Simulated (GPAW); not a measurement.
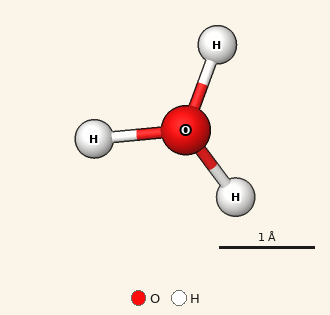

Fig. 1: The starting structure (ball-and-stick view, seen on its broad side). Bond lengths as drawn: H–O 0.98 Å.

Run report: H₃O (charge +1), molecular dynamics (part 1 of 2)

H₃O, charge +1, computed with optPBE-vdW/dzp, RKS, scalar-relativistic datasets (GPAW 26.7.0).

The geometry comes from this level: GFN2-xTB.

**The input (run.py)**
```python
import numpy as np
from ase import Atoms, units
from ase.md.velocitydistribution import MaxwellBoltzmannDistribution, Stationary, ZeroRotation
from ase.md.verlet import VelocityVerlet
from gpaw import GPAW

# Geometry
mol = Atoms(['O', 'H', 'H', 'H'],
    positions=[[  0.196050,  -0.061020,  -0.056900],
               [  0.214230,   0.919440,   0.016470],
               [ -0.413410,  -0.366620,  -0.765680],
               [  0.003130,  -0.491800,   0.806120]])
mol.center(vacuum=3.0)

# Ground state
dft = GPAW(mode='lcao',
           occupations={'name': 'fermi-dirac', 'width': 0.01},
           xc={'name': 'optPBE-vdW', 'backend': 'libvdwxc'},
           basis='dzp',
           symmetry='off',
           charge=1,
           h=0.2,
           maxiter=100,
           txt='run.txt')
mol.calc = dft

rng = np.random.default_rng(343)
MaxwellBoltzmannDistribution(mol, temperature_K=300, rng=rng)
Stationary(mol)
ZeroRotation(mol)
dyn = VelocityVerlet(mol, timestep=0.5 * units.fs, trajectory='md.traj', logfile='-')
dyn.run(50)
```

Command:
```bash
python3 -u run.py | tee run.out
```

**Log**
```
DeprecationWarning: Use thermalize_momenta
Time[ps]      Etot[eV]     Epot[eV]     Ekin[eV]    T[K]
0.0000         -12.0492     -12.2020       0.1527   295.4
0.0005         -12.0489     -12.1849       0.1360   263.0
0.0010         -12.0484     -12.1636       0.1152   222.8
0.0015         -12.0480     -12.1466       0.0986   190.7
0.0020         -12.0481     -12.1390       0.0909   175.8
0.0025         -12.0485     -12.1392       0.0907   175.5
0.0030         -12.0488     -12.1408       0.0919   177.8
0.0035         -12.0489     -12.1366       0.0878   169.7
0.0040         -12.0486     -12.1240       0.0754   145.9
0.0045         -12.0482     -12.1052       0.0570   110.3
0.0050         -12.0477     -12.0853       0.0376    72.6
0.0055         -12.0474     -12.0704       0.0230    44.5
0.0060         -12.0473     -12.0656       0.0183    35.4
0.0065         -12.0474     -12.0732       0.0258    49.9
0.0070         -12.0477     -12.0927       0.0451    87.2
0.0075         -12.0481     -12.1212       0.0731   141.3
0.0080         -12.0488     -12.1531       0.1043   201.8
0.0085         -12.0494     -12.1815       0.1321   255.4
0.0090         -12.0498     -12.1998       0.1500   290.2
0.0095         -12.0500     -12.2046       0.1547   299.2
0.0100         -12.0497     -12.1964       0.1467   283.8
0.0105         -12.0493     -12.1808       0.1316   254.4
0.0110         -12.0489     -12.1658       0.1168   226.0
0.0115         -12.0488     -12.1575       0.1086   210.1
0.0120         -12.0491     -12.1568       0.1077   208.2
0.0125         -12.0495     -12.1585       0.1090   210.7
0.0130         -12.0497     -12.1553       0.1056   204.2
0.0135         -12.0495     -12.1427       0.0932   180.2
0.0140         -12.0491     -12.1215       0.0724   140.0
0.0145         -12.0485     -12.0962       0.0477    92.2
0.0150         -12.0481     -12.0732       0.0251    48.5
0.0155         -12.0477     -12.0583       0.0106    20.5
0.0160         -12.0476     -12.0560       0.0083    16.1
0.0165         -12.0477     -12.0673       0.0196    37.9
0.0170         -12.0480     -12.0907       0.0427    82.5
0.0175         -12.0485     -12.1216       0.0731   141.3
0.0180         -12.0489     -12.1536       0.1047   202.4
0.0185         -12.0494     -12.1806       0.1311   253.7
0.0190         -12.0497     -12.1968       0.1472   284.6
0.0195         -12.0495     -12.2000       0.1505   291.1
0.0200         -12.0493     -12.1930       0.1436   277.8
0.0205         -12.0488     -12.1813       0.1325   256.3
0.0210         -12.0484     -12.1729       0.1245   240.7
0.0215         -12.0486     -12.1715       0.1229   237.7
0.0220         -12.0488     -12.1740       0.1253   242.3
0.0225         -12.0490     -12.1750       0.1260   243.7
0.0230         -12.0490     -12.1681       0.1191   230.4
0.0235         -12.0486     -12.1507       0.1021   197.4
0.0240         -12.0481     -12.1252       0.0771   149.1
0.0245         -12.0475     -12.0969       0.0495    95.7
0.0250         -12.0470     -12.0728       0.0258    50.0
```

**Trajectory as extended XYZ (Å, eV, eV/Å), 51 frames, from step=0 to step=50**
```
4
Properties=species:S:1:pos:R:3:forces:R:3 step=0 time_fs=0.0 energy=-12.20197 temperature=295.4
O     3.6095    3.4308    3.7088    0.7508  -0.2023  -0.2731
H     3.6276    4.4112    3.7822   -0.0158   0.7487   0.0627
H     3.0000    3.1252    3.0000   -0.5030  -0.2402  -0.5393
H     3.4165    3.0000    4.5718   -0.1880  -0.3407   0.6722
4
Properties=species:S:1:pos:R:3:forces:R:3 step=1 time_fs=0.5 energy=-12.18487 temperature=263.0
O     3.6096    3.4317    3.7077    0.7014  -0.8740  -0.3173
H     3.6302    4.3971    3.7978   -0.0296   1.4468  -0.0064
H     2.9983    3.1146    3.0025   -0.4401  -0.1102  -0.4909
H     3.4136    3.0095    4.5715   -0.1904  -0.4758   0.7611
4
Properties=species:S:1:pos:R:3:forces:R:3 step=2 time_fs=1.0 energy=-12.16361 temperature=222.8
O     3.6098    3.4326    3.7065    0.5993  -1.4732  -0.3310
H     3.6328    4.3865    3.8133   -0.0613   1.9968  -0.0996
H     2.9955    3.1037    3.0037   -0.3342   0.0355  -0.3929
H     3.4101    3.0178    4.5731   -0.1740  -0.5715   0.7614
4
Properties=species:S:1:pos:R:3:forces:R:3 step=3 time_fs=1.5 energy=-12.14660 temperature=190.7
O     3.6102    3.4332    3.7053    0.4648  -1.8774  -0.2779
H     3.6352    4.3807    3.8287   -0.0925   2.2743  -0.2039
H     2.9919    3.0930    3.0041   -0.2097   0.1947  -0.2576
H     3.4062    3.0248    4.5765   -0.1388  -0.6137   0.6645
4
Properties=species:S:1:pos:R:3:forces:R:3 step=4 time_fs=2.0 energy=-12.13900 temperature=175.8
O     3.6106    3.4335    3.7040    0.3208  -2.0053  -0.1339
H     3.6373    4.3802    3.8436   -0.1337   2.2197  -0.3291
H     2.9879    3.0826    3.0038   -0.0794   0.3594  -0.1094
H     3.4021    3.0303    4.5815   -0.0920  -0.6082   0.4827
4
Properties=species:S:1:pos:R:3:forces:R:3 step=5 time_fs=2.5 energy=-12.13922 temperature=175.5
O     3.6110    3.4335    3.7027    0.1855  -1.8557   0.1007
H     3.6392    4.3851    3.8576   -0.1800   1.8642  -0.4749
H     2.9836    3.0732    3.0032    0.0395   0.5120   0.0347
H     3.3976    3.0344    4.5876   -0.0368  -0.5654   0.2471
4
Properties=species:S:1:pos:R:3:forces:R:3 step=6 time_fs=3.0 energy=-12.14077 temperature=177.8
O     3.6115    3.4332    3.7014    0.0715  -1.4986   0.4061
H     3.6406    4.3945    3.8706   -0.2285   1.2942  -0.6342
H     2.9794    3.0650    3.0028    0.1483   0.6468   0.1597
H     3.3931    3.0370    4.5943    0.0242  -0.4929  -0.0164
4
Properties=species:S:1:pos:R:3:forces:R:3 step=7 time_fs=3.5 energy=-12.13663 temperature=169.7
O     3.6120    3.4327    3.7002   -0.0157  -1.0288   0.7441
H     3.6414    4.4070    3.8820   -0.2746   0.6056  -0.8026
H     2.9756    3.0583    3.0027    0.2265   0.7512   0.2551
H     3.3887    3.0386    4.6010    0.0817  -0.4049  -0.2714
4
Properties=species:S:1:pos:R:3:forces:R:3 step=8 time_fs=4.0 energy=-12.12401 temperature=145.9
O     3.6125    3.4321    3.6991   -0.0736  -0.5411   1.0759
H     3.6416    4.4209    3.8915   -0.3141  -0.0351  -0.9381
H     2.9723    3.0534    3.0032    0.2677   0.8236   0.3121
H     3.3844    3.0391    4.6071    0.1388  -0.3156  -0.5002
4
Properties=species:S:1:pos:R:3:forces:R:3 step=9 time_fs=4.5 energy=-12.10523 temperature=110.3
O     3.6130    3.4314    3.6982   -0.1020  -0.0928   1.3700
H     3.6411    4.4347    3.8988   -0.3508  -0.6080  -1.0505
H     2.9697    3.0505    3.0045    0.2766   0.8634   0.3295
H     3.3805    3.0389    4.6119    0.1910  -0.2339  -0.6906
4
Properties=species:S:1:pos:R:3:forces:R:3 step=10 time_fs=5.0 energy=-12.08527 temperature=72.6
O     3.6134    3.4306    3.6974   -0.1031   0.2878   1.6065
H     3.6397    4.4471    3.9035   -0.3771  -1.0725  -1.1327
H     2.9677    3.0497    3.0066    0.2557   0.8697   0.3070
H     3.3771    3.0381    4.6151    0.2301  -0.1670  -0.8222
4
Properties=species:S:1:pos:R:3:forces:R:3 step=11 time_fs=5.5 energy=-12.07040 temperature=44.5
O     3.6139    3.4299    3.6970   -0.0794   0.5922   1.7723
H     3.6374    4.4569    3.9056   -0.3823  -1.4042  -1.1706
H     2.9664    3.0509    3.0094    0.2085   0.8457   0.2478
H     3.3742    3.0370    4.6163    0.2563  -0.1192  -0.8867
4
Properties=species:S:1:pos:R:3:forces:R:3 step=12 time_fs=6.0 energy=-12.06556 temperature=35.4
O     3.6143    3.4293    3.6967   -0.0344   0.8190   1.8602
H     3.6342    4.4633    3.9048   -0.3707  -1.5978  -1.1715
H     2.9655    3.0542    3.0128    0.1391   0.7975   0.1582
H     3.3719    3.0355    4.6154    0.2709  -0.0930  -0.8826
4
Properties=species:S:1:pos:R:3:forces:R:3 step=13 time_fs=6.5 energy=-12.07317 temperature=49.9
O     3.6147    3.4288    3.6968    0.0274   0.9690   1.8652
H     3.6301    4.4659    3.9012   -0.3505  -1.6691  -1.1413
H     2.9650    3.0594    3.0166    0.0560   0.7288   0.0449
H     3.3702    3.0339    4.6124    0.2727  -0.0898  -0.8111
4
Properties=species:S:1:pos:R:3:forces:R:3 step=14 time_fs=7.0 energy=-12.09275 temperature=87.2
O     3.6152    3.4285    3.6971    0.0997   1.0385   1.7828
H     3.6252    4.4646    3.8949   -0.3220  -1.6229  -1.0821
H     2.9646    3.0663    3.0205   -0.0353   0.6334  -0.0885
H     3.3692    3.0320    4.6074    0.2599  -0.1105  -0.6757
4
Properties=species:S:1:pos:R:3:forces:R:3 step=15 time_fs=7.5 energy=-12.12117 temperature=141.3
O     3.6156    3.4283    3.6978    0.1751   1.0168   1.6093
H     3.6195    4.4593    3.8860   -0.2846  -1.4527  -0.9872
H     2.9641    3.0747    3.0241   -0.1280   0.5232  -0.2244
H     3.3689    3.0298    4.6008    0.2314  -0.1521  -0.4900
4
Properties=species:S:1:pos:R:3:forces:R:3 step=16 time_fs=8.0 energy=-12.15310 temperature=201.8
O     3.6161    3.4283    3.6986    0.2433   0.8890   1.3442
H     3.6131    4.4506    3.8748   -0.2272  -1.1329  -0.8457
H     2.9633    3.0844    3.0273   -0.2043   0.4034  -0.3534
H     3.3690    3.0273    4.5931    0.1858  -0.2032  -0.2617
4
Properties=species:S:1:pos:R:3:forces:R:3 step=17 time_fs=8.5 energy=-12.18145 temperature=255.4
O     3.6166    3.4284    3.6997    0.2941   0.6436   0.9951
H     3.6062    4.4391    3.8615   -0.1678  -0.6864  -0.6616
H     2.9621    3.0951    3.0295   -0.2619   0.2827  -0.4525
H     3.3697    3.0243    4.5847    0.1293  -0.2587   0.0119
4
Properties=species:S:1:pos:R:3:forces:R:3 step=18 time_fs=9.0 energy=-12.19981 temperature=290.2
O     3.6171    3.4286    3.7009    0.3175   0.2788   0.5823
H     3.5989    4.4260    3.8466   -0.1197  -0.1242  -0.4476
H     2.9602    3.1064    3.0308   -0.2880   0.1645  -0.5147
H     3.3706    3.0207    4.5764    0.0739  -0.3255   0.2996
4
Properties=species:S:1:pos:R:3:forces:R:3 step=19 time_fs=9.5 energy=-12.20463 temperature=299.2
O     3.6177    3.4289    3.7022    0.3099  -0.1865   0.1410
H     3.5913    4.4126    3.8307   -0.0602   0.5169  -0.2369
H     2.9576    3.1181    3.0307   -0.2828   0.0521  -0.5300
H     3.3717    3.0163    4.5687    0.0195  -0.3911   0.5567
4
Properties=species:S:1:pos:R:3:forces:R:3 step=20 time_fs=10.0 energy=-12.19645 temperature=283.8
O     3.6184    3.4291    3.7035    0.2642  -0.6972  -0.2863
H     3.5835    4.4005    3.8142   -0.0037   1.1685  -0.0164
H     2.9543    3.1299    3.0294   -0.2407  -0.0552  -0.5122
H     3.3729    3.0109    4.5625   -0.0281  -0.4284   0.7510
4
Properties=species:S:1:pos:R:3:forces:R:3 step=21 time_fs=10.5 energy=-12.18083 temperature=254.4
O     3.6191    3.4292    3.7047    0.1787  -1.1628  -0.6563
H     3.5758    4.3911    3.7977    0.0356   1.7127   0.1746
H     2.9505    3.1417    3.0269   -0.1624  -0.1610  -0.4479
H     3.3740    3.0046    4.5580   -0.0605  -0.4153   0.8600
4
Properties=species:S:1:pos:R:3:forces:R:3 step=22 time_fs=11.0 energy=-12.16576 temperature=226.0
O     3.6198    3.4291    3.7059    0.0538  -1.4796  -0.9377
H     3.5681    4.3859    3.7815    0.0723   2.0516   0.3484
H     2.9462    3.1530    3.0233   -0.0589  -0.2557  -0.3479
H     3.3749    2.9972    4.5555   -0.0777  -0.3458   0.8722
4
Properties=species:S:1:pos:R:3:forces:R:3 step=23 time_fs=11.5 energy=-12.15746 temperature=210.1
O     3.6205    3.4288    3.7069   -0.1071  -1.5659  -1.1207
H     3.5606    4.3855    3.7663    0.1110   2.1057   0.4816
H     2.9419    3.1637    3.0189    0.0573  -0.3250  -0.2181
H     3.3757    2.9890    4.5552   -0.0734  -0.2280   0.7905
4
Properties=species:S:1:pos:R:3:forces:R:3 step=24 time_fs=12.0 energy=-12.15678 temperature=208.2
O     3.6212    3.4283    3.7078   -0.2944  -1.4001  -1.2145
H     3.5534    4.3902    3.7521    0.1594   1.8538   0.5912
H     2.9376    3.1736    3.0140    0.1783  -0.3906  -0.0742
H     3.3763    2.9803    4.5567   -0.0584  -0.0684   0.6289
4
Properties=species:S:1:pos:R:3:forces:R:3 step=25 time_fs=12.5 energy=-12.15850 temperature=210.7
O     3.6219    3.4276    3.7085   -0.4926  -1.0291  -1.2416
H     3.5465    4.3994    3.7394    0.2196   1.3659   0.6876
H     2.9338    3.1827    3.0088    0.2922  -0.4489   0.0747
H     3.3767    2.9714    4.5597   -0.0361   0.1071   0.4150
```

Run time: the GPAW run behind this (4 atoms in its input) took 1.9 min (wall time) on one thread of Arm Neoverse V2. The host was shared with other jobs.
